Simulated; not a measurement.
# Mo/AlN/W: conductance against the thickness of the layer, part 2 of 6

Wanted: T(E), the conductance and its decay constant for Mo/AlN/W. The lower electrode is Mo bcc(001), the upper one W bcc(001); the barrier is AlN zinc blende(001) (Al and N faces). In the first transport cell, after relaxation, the nearest pair of electrode and barrier is Mo–Al at 2.82 Å, at a slant, at the lower face and W–N at 2.50 Å, at a slant, at the upper one. All share a net of side 3.15 Å, which strains the lower electrode by +0.0 %, the upper one by -0.6 % and the barrier by +1.2 %, against typed lattice constants near PBE's. The first steps treat the bulk electrodes alone.

PBE DFT, plane waves, PAW files (the session's first sound run).

So far: The starting structure; The strained electrode, electrode Mo bcc(001).

### Step 3. Layer spacing of the electrode, electrode W bcc(001)

System of this step: W. It takes space group I4/mmm (No. 139, tetragonal). The conventional cell has a = 3.150 Å, b = 3.150 Å, c = 3.184 Å, α = 90.00°, β = 90.00°, γ = 90.00°. W has 8 W at 2.74 Å nearest.

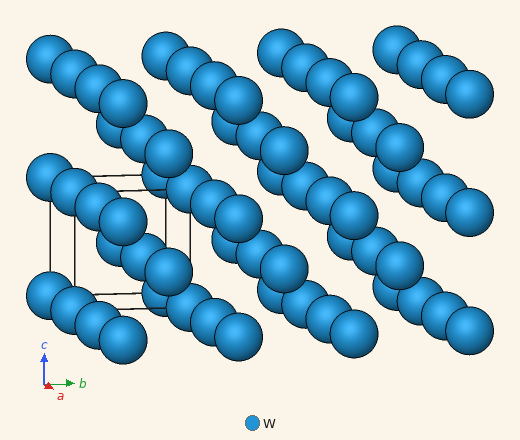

The cell of this step (tungsten blue). 3×3×2 cells are drawn. Some periodic images of atoms are drawn too.

The electrode is held to the junction's net and relaxed along the normal; its spacing is used for the ideal lead layers.

Input file input.yaml:

```yaml
crystal:
  lattice:
    - [3.15, 0.0, 0.0]
    - [0.0, 3.15, 0.0]
    - [0.0, 0.0, 3.184]
  atoms:
    - { symbol: W, position: [0.0, 0.0, 0.0] }
    - { symbol: W, position: [0.5, 0.5, 0.5] }
kpoints:
  mp_grid: { grid: [10, 10, 10] }
scf:
  occupations: { method: fermi_dirac, width: 0.1 }
  max_iter: 150
hamiltonian:
  xc: pbe
relax:
  f_tol: 0.01
  max_steps: 40
  cell: { fix: [a, b, angles] }
```

On the command line:

```bash
$ dft run input.yaml --threads 4 --pin off --max-ram 12288MiB --backend cpu --events-out ev --progress --plain --runs-dir out
```

Numbers of over 12 decimals in the logs are rounded to 6 here.

Output:

```text
[...]
Crystal: 2 atoms, lattice volume = 31.593 Å³
Basis set: ecut = 420 eV, 619 PW (Γ), exchange–correlation on 48×48×48 points (8 copies of the dense FFT grid, shifted against one another)
Bands: 18, of which v1, the nominal top of the filled ones, is band 14 counted from 1 (13 counted from 0)
Symmetry: 32 space group operations
[...]
k-points: 126 of 1000
[...]
SCF iter   1: F=—  HF=-20769.646736 eV  |F-HF|=—  |Δ(HF+E_count)|=         —  Δρ=1.73e-3  dr2=3.30e-4  ethr=1.77e-3  ⟨swp⟩=5.0  Hψ=9353  notcnv=0
[...]
SCF iter   6: F=-20769.647523 eV  HF=-20769.647523 eV  |F-HF|=9.24e-10  |Δ(HF+E_count)|=   1.35e-9  Δρ=3.02e-6  dr2=1.22e-9  ethr=7.95e-12  ⟨swp⟩=1.4  Hψ=6995  notcnv=0
SCF 1 converged in 6 iterations: F = -20769.647523 eV  dr2 = 1.22e-9
[...]
relax step   1: F+E_penalty+E_count = -20769.64752320 eV  Δ(F+E_penalty+E_count) = +0.000e0 eV  max|allowed force component| = 2.110e-29 eV/Å  Δτ_max = 0.0000 Å  P = +6.807 GPa  Ω = 31.593 Å³  fix = [a, b, alpha, beta, gamma]  reactions: a +8.074, b +8.074 GPa  (6 SCF iters, dr2 threshold 1.00e-7 eV, accepted)
Crystal: 2 atoms, lattice volume = 32.588 Å³
Basis set: ecut = 420 eV, 627 PW (Γ), exchange–correlation on 48×48×48 points (8 copies of the dense FFT grid, shifted against one another)
[...]
SCF iter   6: F=-20769.623779 eV  HF=-20769.623779 eV  |F-HF|=3.64e-12  |Δ(HF+E_count)|=  7.79e-10  Δρ=5.99e-7  dr2=2.92e-11  ethr=4.91e-12  ⟨swp⟩=1.2  Hψ=5215  notcnv=0
SCF 2 converged in 6 iterations: F = -20769.623779 eV  dr2 = 2.92e-11
relax step   2: F+E_penalty+E_count = -20769.62377898 eV  Δ(F+E_penalty+E_count) = +2.374e-2 eV  max|allowed force component| = 1.578e-30 eV/Å  Δτ_max = 0.0000 Å  P = -2.582 GPa  Ω = 32.588 Å³  energy of the carried Pulay correction = -4.745e-4 eV  fix = [a, b, alpha, beta, gamma]  (6 SCF iters, dr2 threshold 2.00e-7 eV, rejected (line search))
Crystal: 2 atoms, lattice volume = 31.870 Å³
[...]
SCF iter   6: F=-20769.650670 eV  HF=-20769.650670 eV  |F-HF|=7.28e-12  |Δ(HF+E_count)|=  4.51e-10  Δρ=3.91e-7  dr2=1.09e-11  ethr=1.00e-12  ⟨swp⟩=5.0  Hψ=11003  notcnv=0
SCF 3 converged in 6 iterations: F = -20769.650670 eV  dr2 = 1.09e-11
relax step   3: F+E_penalty+E_count = -20769.65067017 eV  Δ(F+E_penalty+E_count) = -3.147e-3 eV  max|allowed force component| = 1.726e-30 eV/Å  Δτ_max = 0.0000 Å  P = +4.006 GPa  Ω = 31.870 Å³  energy of the carried Pulay correction = -1.336e-4 eV  fix = [a, b, alpha, beta, gamma]  reactions: a +6.219, b +6.219 GPa  (6 SCF iters, accepted)
[...]
relax step   4: F+E_penalty+E_count = -20769.65071575 eV  Δ(F+E_penalty+E_count) = -4.558e-5 eV  max|allowed force component| = 2.643e-29 eV/Å  Δτ_max = 0.0000 Å  P = +4.251 GPa  Ω = 31.845 Å³  energy of the carried Pulay correction = -1.216e-4 eV  fix = [a, b, alpha, beta, gamma]  reactions: a +6.383, b +6.383 GPa  (6 SCF iters, dr2 threshold 2.00e-7 eV, accepted)
[...]
SCF iter   8: F=-20769.650845 eV  HF=-20769.650845 eV  |F-HF|=0.00e0  |Δ(HF+E_count)|=    0.00e0  Δρ=5.15e-11  dr2=3.84e-19  ethr=1.00e-12  ⟨swp⟩=2.1  Hψ=5627  notcnv=0
SCF 5 converged in 8 iterations: F = -20769.650845 eV  dr2 = 3.84e-19
relax step   5: F+E_penalty+E_count = -20769.65084521 eV  Δ(F+E_penalty+E_count) = -1.295e-4 eV  max|allowed force component| = 1.538e-29 eV/Å  Δτ_max = 0.0000 Å  P = +4.250 GPa  Ω = 31.845 Å³  fix = [a, b, alpha, beta, gamma]  reactions: a +6.382, b +6.382 GPa  stress off target by 1.36e-2 GPa on what of the cell is left free  SCF on the basis re-selected at this cell (its energy is not comparable with the rows above)  (8 SCF iters)
[...]
SCF converged after 8 iterations
Free energy (F): -20769.650845 eV
[...]
Internal energy: -20769.622264 eV  (E = F + TS)
E sigma→0 (E₀):  -20769.636555 eV
Entropy (-TS):   -0.028581 eV (-14.291 meV/atom)
Fermi energy:    22.496154 eV
[...]
--- Stress (GPa, compression-positive) ---
        6.381818       0.000000       0.000000
        0.000000       6.381818       0.000000
        0.000000       0.000000      -0.013621
  P = ⅓ Tr σ = 4.2500 GPa (42.500 kbar)
--- Relaxed structure (4 steps of the walk, 3 accepted, 1 SCFs on fresh bases) ---
[...]
cell:  # Å, volume = 31.8453 Å³
    - [3.15, 0, 0]
    - [0, 3.15, 0]
    - [0, 0, 3.209403]
  atoms:
    - { symbol: W, position: [0.0, 0.0, 0.0] }
    - { symbol: W, position: [0.500000, 0.500000, 0.5] }
```

It took 5.7 s on 4 threads of Intel Xeon Platinum 8488C (Sapphire Rapids), shared host; peak memory 0.4 GiB.

Step by step:

```tsv
step	energy less that of the first step (eV)	largest force component (eV/Å)	pressure (GPa)	volume (Å³)
1	0.0000	0.0000	6.81	31.59
2	0.0237	0.0000	-2.58	32.59
3	-0.0031	0.0000	4.01	31.87
4	-0.0032	0.0000	4.25	31.85
5*	-0.0033	0.0000	4.25	31.85
```

Relaxation steps marked * repeat the geometry before them on a plane-wave basis chosen anew for their cell, so energy and pressure can jump there. Relaxation step 2 was tried and not accepted.

The run keeps the 32 symmetry operations that it works with, so distortions that break them were not tested.

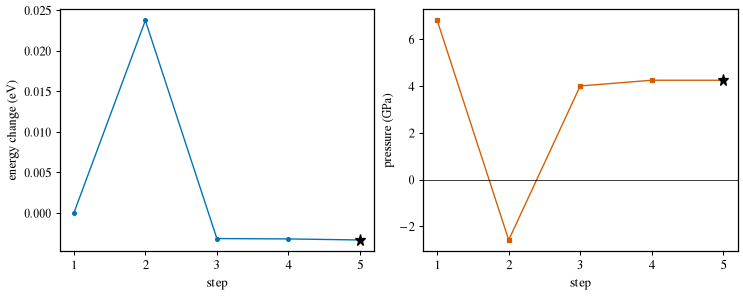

Energy and pressure along the relaxation. Stars mark steps on a basis chosen anew.

```tsv
conventional cell, symmetrised	before	after	change
a (Å)	3.150	3.150	+0.0 %
b (Å)	3.150	3.150	+0.0 %
c (Å)	3.184	3.209	+0.8 %
volume (Å³/atom)	15.80	15.92	+0.8 %
```

The relaxed structure:

```cif
data_structure
_symmetry_space_group_name_H-M 'P 1'
_symmetry_Int_Tables_number 1
_cell_length_a 3.1500
_cell_length_b 3.1500
_cell_length_c 3.2094
_cell_angle_alpha 90.000
_cell_angle_beta 90.000
_cell_angle_gamma 90.000
_cell_volume 31.85
loop_
_atom_site_label
_atom_site_type_symbol
_atom_site_fract_x
_atom_site_fract_y
_atom_site_fract_z
_atom_site_occupancy
W1 W 0.00000 0.00000 0.00000 1
W2 W 0.50000 0.50000 0.50000 1
```

This step gave:

- free energy: -20769.6508 eV
- Fermi energy: 22.50 eV
- pressure: 4.250 GPa

The cell grew by 0.8 % in volume.

### Step 4. Relaxing the interfaces

System of this step: Mo/AlN/W. The cell holds 16 atoms: 4 Mo, 4 Al, 4 N and 4 W. Cell: a = 3.150 Å, b = 3.150 Å, c = 35.931 Å, α = 90.0°, β = 90.0°, γ = 90.0°. Vacuum lies along c.

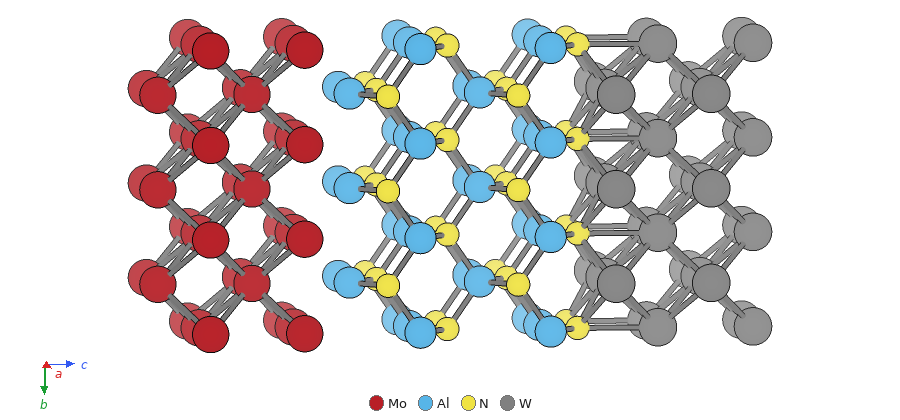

The cell of this step (molybdenum red, aluminium blue, nitrogen yellow, tungsten grey). 2×3×1 cells are drawn. Some periodic images of atoms are drawn too.

The starting distances are typed guesses, too rough for a quantity that is exponential in distance. A short slab in vacuum serves: only the barrier and the layers next to it are taken over, and later cells can add or drop layers in the barrier's middle. The dipole correction removes the field that unlike faces would set up across the vacuum.

Input file input.yaml:

```yaml
crystal:
  lattice:
    - [3.15, 0.0, 0.0]
    - [0.0, 3.15, 0.0]
    - [0.0, 0.0, 35.9305913663]
  atoms:
    - { symbol: Mo, position: [0.5, 0.5, 0.2226514982] }
    - { symbol: Mo, position: [0.0, 0.0, 0.2664860119] }
    - { symbol: Mo, position: [0.5, 0.5, 0.3103205257] }
    - { symbol: Mo, position: [0.0, 0.0, 0.3541550394] }
    - { symbol: Al, position: [0.5, 0.5, 0.4013763036] }
    - { symbol: "N", position: [0.0, 0.5, 0.431724114] }
    - { symbol: Al, position: [0.0, 0.0, 0.4620719244] }
    - { symbol: "N", position: [0.5, 0.0, 0.4924197348] }
    - { symbol: Al, position: [0.5, 0.5, 0.5227675452] }
    - { symbol: "N", position: [0.0, 0.5, 0.5531153556] }
    - { symbol: Al, position: [0.0, 0.0, 0.5834631659] }
    - { symbol: "N", position: [0.5, 0.0, 0.6138109763] }
    - { symbol: W, position: [0.0, 0.5, 0.6444255573] }
    - { symbol: W, position: [0.5, 0.0, 0.6887332055] }
    - { symbol: W, position: [0.0, 0.5, 0.7330408536] }
    - { symbol: W, position: [0.5, 0.0, 0.7773485018] }
kpoints:
  mp_grid: { grid: [8, 8, 1] }
scf:
  occupations: { method: fermi_dirac, width: 0.1 }
  max_iter: 150
hamiltonian:
  xc: pbe
efield:
  axis: 3
  dipole_correction: true
relax:
  f_tol: 0.04
  max_steps: 60
output:
  forces: true
```

Output:

```text
[...]
Crystal: 16 atoms, lattice volume = 356.521 Å³
Basis set: ecut = 420 eV, 7001 PW (Γ), exchange–correlation on 48×48×486 points (8 copies of the dense FFT grid, shifted against one another)
Bands: 88, of which v1, the nominal top of the filled ones, is band 72 counted from 1 (71 counted from 0)
Symmetry: 4 space group operations
[...]
k-points: 25 of 64
[...]
SCF iter   1: F=—  HF=-65050.363931 eV  |F-HF|=—  |Δ(HF+E_count)|=         —  Δρ=1.10e-2  dr2=2.93e1  ethr=1.77e-3  p=-0.022 e·Å  D=-1.10e-2 V/Å  ΔV_dip=0.39 eV  dr2_dipole=3.07e1  V_vac-E_F(+/−)=4.39/3.99 eV  ⟨swp⟩=8.4  Hψ=10536  notcnv=0
efield: sawtooth ramp at fractional position 0.9500 (placed from the atoms, in the widest stretch of the axis that holds none; the zero of the levels goes with the place), width 0.1000; the density the first Hamiltonian is built on has a dipole p = -0.022 e·Å; the dipole correction subtracts the counter field D = -1.10e-2 V/Å, which shifts the + side's vacuum level by +0.39 eV against the − side's; the planar-averaged density in the ramp window peaks in size at 9.9e-5 e/Å³
[...]
SCF iter   2: F=—  HF=-65050.207235 eV  |F-HF|=—  |Δ(HF+E_count)|=   1.57e-1  Δρ=5.27e-3  dr2=1.45e0  ethr=1.77e-3  p=-0.013 e·Å  D=-6.56e-3 V/Å  ΔV_dip=0.24 eV  dr2_dipole=1.49e0  V_vac-E_F(+/−)=4.13/3.89 eV  ⟨swp⟩=2.0  Hψ=2849  notcnv=0
[...]
SCF iter   6: F=-65050.188811 eV  HF=-65050.188816 eV  |F-HF|=5.22e-6  |Δ(HF+E_count)|=   2.04e-5  Δρ=4.10e-5  dr2=1.24e-5  ethr=2.78e-8  p=-0.017 e·Å  D=-8.57e-3 V/Å  ΔV_dip=0.31 eV  dr2_dipole=1.11e-6  V_vac-E_F(+/−)=4.19/3.88 eV  ⟨swp⟩=5.4  Hψ=8173  notcnv=0
WARN: efield: at this solve's end the planar-averaged density reaches 1.07e-5 e/Å³ inside the ramp window [0.9222, 0.0778] (bound 1e-5 e/Å³), and -1.57e-6 e/Å³ on another of its planes; by the running means of the window's planes the mean density over a ramp is at most 1.01e-5 e/Å³, which is held to the bound (the quickstart, § The vacuum guard, A window that rings); the window's nearer edge stands 5.20 Å from this s [...]
SCF 1 converged in 6 iterations: F = -65050.188811 eV  dr2 = 1.24e-5
[...]
relax step   1: F+E_penalty+E_count = -65050.18881062 eV  Δ(F+E_penalty+E_count) = +0.000e0 eV  max|allowed force component| = 1.691e0 eV/Å  Δτ_max = 0.0000 Å  (6 SCF iters, dr2 threshold 4.00e-5 eV, accepted)
[...]
SCF iter   1: F=—  HF=-65050.815993 eV  |F-HF|=—  |Δ(HF+E_count)|=         —  Δρ=1.47e-2  dr2=3.33e0  ethr=2.25e-3  p=-0.017 e·Å  D=-8.57e-3 V/Å  ΔV_dip=0.31 eV  dr2_dipole=2.01e-1  V_vac-E_F(+/−)=4.28/3.97 eV  ⟨swp⟩=1.0  Hψ=8455  notcnv=0
efield: sawtooth ramp at fractional position 0.9500 (handed on by an earlier solve), width 0.1000; the density the first Hamiltonian is built on has a dipole p = -0.017 e·Å; the dipole correction subtracts the counter field D = -8.57e-3 V/Å, which shifts the + side's vacuum level by +0.31 eV against the − side's; the planar-averaged density in the ramp window peaks in size at 1.1e-5 e/Å³
[...]
SCF iter   2: F=—  HF=-65050.729297 eV  |F-HF|=—  |Δ(HF+E_count)|=   8.67e-2  Δρ=6.92e-3  dr2=7.52e-1  ethr=2.25e-3  p=-0.011 e·Å  D=-5.49e-3 V/Å  ΔV_dip=0.20 eV  dr2_dipole=1.20e-1  V_vac-E_F(+/−)=3.95/3.75 eV  ⟨swp⟩=3.0  Hψ=3985  notcnv=0
[...]
SCF iter   6: F=-65050.665000 eV  HF=-65050.665004 eV  |F-HF|=4.55e-6  |Δ(HF+E_count)|=   6.31e-5  Δρ=6.77e-5  dr2=3.13e-5  ethr=6.94e-8  p=-0.014 e·Å  D=-7.15e-3 V/Å  ΔV_dip=0.26 eV  dr2_dipole=3.05e-6  V_vac-E_F(+/−)=4.09/3.83 eV  ⟨swp⟩=3.4  Hψ=9132  notcnv=0
SCF 2 converged in 6 iterations: F = -65050.665000 eV  dr2 = 3.13e-5
relax step   2: F+E_penalty+E_count = -65050.66499985 eV  Δ(F+E_penalty+E_count) = -4.762e-1 eV  max|allowed force component| = 1.476e0 eV/Å  Δτ_max = 0.1948 Å  (6 SCF iters, dr2 threshold 1.00e-4 eV, accepted)
[...]
SCF iter   5: F=-65050.791527 eV  HF=-65050.791533 eV  |F-HF|=6.15e-6  |Δ(HF+E_count)|=   1.33e-5  Δρ=5.85e-5  dr2=2.44e-5  ethr=6.94e-8  p=-0.016 e·Å  D=-8.25e-3 V/Å  ΔV_dip=0.30 eV  dr2_dipole=2.13e-6  V_vac-E_F(+/−)=4.10/3.80 eV  ⟨swp⟩=3.7  Hψ=9584  notcnv=0
SCF 3 converged in 5 iterations: F = -65050.791527 eV  dr2 = 2.44e-5
relax step   3: F+E_penalty+E_count = -65050.79152664 eV  Δ(F+E_penalty+E_count) = -1.265e-1 eV  max|allowed force component| = 3.682e-1 eV/Å  Δτ_max = 0.1039 Å  (5 SCF iters, dr2 threshold 1.00e-4 eV, accepted)
[...]
relax step   4: F+E_penalty+E_count = -65050.79397242 eV  Δ(F+E_penalty+E_count) = -2.446e-3 eV  max|allowed force component| = 4.215e-1 eV/Å  Δτ_max = 0.0637 Å  (7 SCF iters, dr2 threshold 8.47e-6 eV, accepted)
[...]
relax step   5: F+E_penalty+E_count = -65050.81066065 eV  Δ(F+E_penalty+E_count) = -1.669e-2 eV  max|allowed force component| = 9.365e-2 eV/Å  Δτ_max = 0.0300 Å  (6 SCF iters, dr2 threshold 1.11e-5 eV, accepted)
[...]
relax step   6: F+E_penalty+E_count = -65050.81154445 eV  Δ(F+E_penalty+E_count) = -8.838e-4 eV  max|allowed force component| = 7.595e-2 eV/Å  Δτ_max = 0.0097 Å  (7 SCF iters, accepted)
SCF iter   1: F=—  HF=-65050.811443 eV  |F-HF|=—  |Δ(HF+E_count)|=         —  Δρ=4.46e-4  dr2=6.71e-3  ethr=2.62e-5  p=-0.016 e·Å  D=-7.88e-3 V/Å  ΔV_dip=0.28 eV  dr2_dipole=2.71e-4  V_vac-E_F(+/−)=4.09/3.81 eV  ⟨swp⟩=2.0  Hψ=2998  notcnv=0
[...]
SCF iter   6: F=-65050.811815 eV  HF=-65050.811815 eV  |F-HF|=2.11e-8  |Δ(HF+E_count)|=   6.48e-8  Δρ=2.29e-6  dr2=4.12e-8  ethr=6.94e-11  p=-0.016 e·Å  D=-7.89e-3 V/Å  ΔV_dip=0.28 eV  dr2_dipole=1.11e-8  V_vac-E_F(+/−)=4.09/3.81 eV  ⟨swp⟩=5.0  Hψ=7886  notcnv=0
SCF 7 converged in 6 iterations: F = -65050.811815 eV  dr2 = 4.12e-8
relax step   7: F+E_penalty+E_count = -65050.81181526 eV  Δ(F+E_penalty+E_count) = -2.708e-4 eV  max|allowed force component| = 5.796e-3 eV/Å  Δτ_max = 0.0035 Å  (6 SCF iters, accepted)
SCF converged after 6 iterations
Free energy (F): -65050.811815 eV
[...]
Internal energy: -65050.522240 eV  (E = F + TS)
E sigma→0 (E₀):  -65050.667028 eV
Entropy (-TS):   -0.289575 eV (-18.098 meV/atom)
Fermi energy:    8.358993 eV
Dipole field:    D = -0.007782 V/Å  (p = -0.015333 e·Å, saw-weighted, corrected)
Work function:   Φ+ = 4.0894 eV   Φ− = 3.8098 eV
Levels:          The Fermi level and band energies are counted from a zero that moves with the ramp; work functions are not
[...]
--- Forces (eV/Å), atoms counted from 1 ---
  atom   1  Mo     0.00000000     0.00000000     0.00081577
  atom   2  Mo    -0.00000000     0.00000000    -0.00140063
  atom   3  Mo     0.00000000     0.00000000     0.00195255
  atom   4  Mo    -0.00000000     0.00000000    -0.00178593
  atom   5  Al    -0.00000000     0.00000000    -0.00459352
  atom   6  N      0.00000000     0.00000000     0.00425232
  atom   7  Al    -0.00000000     0.00000000    -0.00230894
  atom   8  N      0.00000000     0.00000000     0.00240610
  atom   9  Al     0.00000000     0.00000000     0.00161200
  atom  10  N     -0.00000000     0.00000000    -0.00532947
  atom  11  Al     0.00000000     0.00000000     0.00579746
  atom  12  N     -0.00000000     0.00000000    -0.00087294
  atom  13  W      0.00000000     0.00000000     0.00024020
  atom  14  W     -0.00000000     0.00000000    -0.00131071
  atom  15  W     -0.00000000     0.00000000    -0.00088396
  atom  16  W      0.00000000     0.00000000     0.00143671
  max |Σ_I F_I| component: 2.70e-5 eV/Å
--- Relaxed structure (7 steps of the walk, 7 accepted, 0 SCFs on fresh bases) ---
  F+E_penalty+E_count = -65050.81181526 eV   max|allowed force component| = 5.796e-3 eV/Å
  atoms:
    - { symbol: Mo, position: [0.500000, 0.500000, 0.226414] }
    - { symbol: Mo, position: [-4.1516852207480314e-18, 0.0, 0.264300] }
    - { symbol: Mo, position: [0.500000, 0.500000, 0.311132] }
    - { symbol: Mo, position: [-6.635580193513101e-18, 0.0, 0.350662] }
    - { symbol: Al, position: [0.500000, 0.500000, 0.398822] }
    - { symbol: N, position: [-1.0262318209761857e-19, 0.500000, 0.431670] }
    - { symbol: Al, position: [-1.8150257336614597e-18, 0.0, 0.461116] }
    - { symbol: N, position: [0.500000, 0.0, 0.491931] }
    - { symbol: Al, position: [0.500000, 0.500000, 0.521464] }
    - { symbol: N, position: [-1.4233445610273597e-18, 0.500000, 0.552366] }
    - { symbol: Al, position: [-1.920996381356139e-18, 0.0, 0.582452] }
    - { symbol: N, position: [0.500000, 0.0, 0.616354] }
    - { symbol: W, position: [6.5210619345774825e-18, 0.500000, 0.647858] }
    - { symbol: W, position: [0.500000, 0.0, 0.690514] }
    - { symbol: W, position: [5.365832402777241e-18, 0.500000, 0.735866] }
    - { symbol: W, position: [0.500000, 0.0, 0.774988] }
```

Wall time 1.9 min (4 threads); peak memory 1.4 GiB.

(Part 2 of 6 ends here.)

[Logs are printed without paths, hosts, clocks, repeated set-up lines and the standing remarks that a program may print on its own settings, such as how far it seeks lower states.]

[Hosts, paths, dates, database ids (printed as entryN), source tags and the programs' standing remarks are cut or masked in the printed files.]
